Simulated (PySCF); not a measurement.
Input file:

```
import pyscf.grad
from pyscf import gto, dft

mol = gto.M(
    atom='mol.xyz',
    verbose=3,
    max_memory=3720,
    spin=1,
    basis='def2-tzvpd',
    charge=0,
)

mf = dft.UKS(mol, xc='pbe0')
mf = mf.density_fit(auxbasis='def2-universal-jkfit')
mf.max_cycle = 100
mf.conv_tol = 1e-09
mf.grids.level = 3
mf.kernel()
if not mf.converged:
    mf = mf.newton().run(mf.mo_coeff, mf.mo_occ)
for _ in range(3):
    mo, _, stable, _ = mf.stability(return_status=True)
    if stable:
        break
    mf.kernel(mf.make_rdm1(mo, mf.mo_occ))

e_final = mf.e_tot
print('E(%s) = %.9f' % ('PBE0', e_final))
grad = mf.Gradients().kernel()
mf.analyze()
```

Run with:

```sh
OMP_NUM_THREADS=2 python input.py
```

Geometry: B3LYP/6-31G*.

The calculation used PySCF 2.14.0, Gaussian-basis quantum chemistry of an isolated molecule with PySCF, energy and nuclear gradient, functional PBE0.

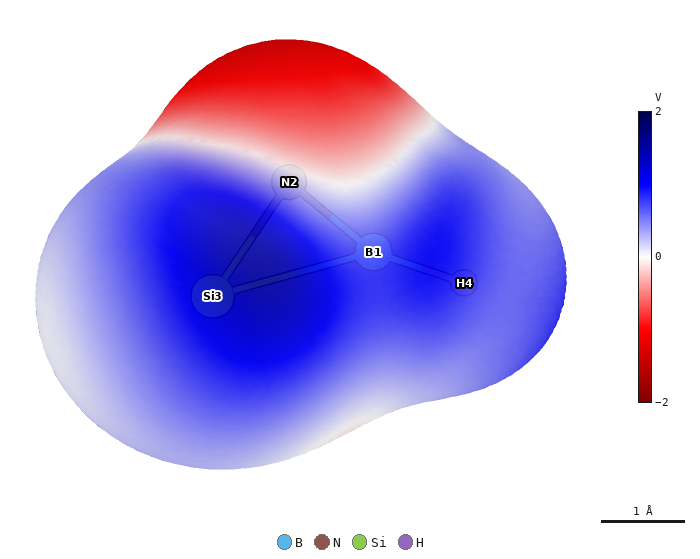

BHNSi (doublet). The electrostatic potential painted on the density surface at 0.002 e/bohr³, seen at a tilt; red is negative and blue positive.

Where is the surface potential most negative and most positive?

Answer. The most negative region (about −1.3 V) lies over N2, the most positive (about +1.5 V) over Si3. N2 is a likely acceptor of a hydrogen bond.

How polar is the molecule by this calculation?

Answer. Its dipole moment is 1.32 D.

Time and hardware: the PySCF run behind this (4 atoms in its input) needed 55 s on 2 threads of Arm Neoverse V2. The host was shared with other jobs.
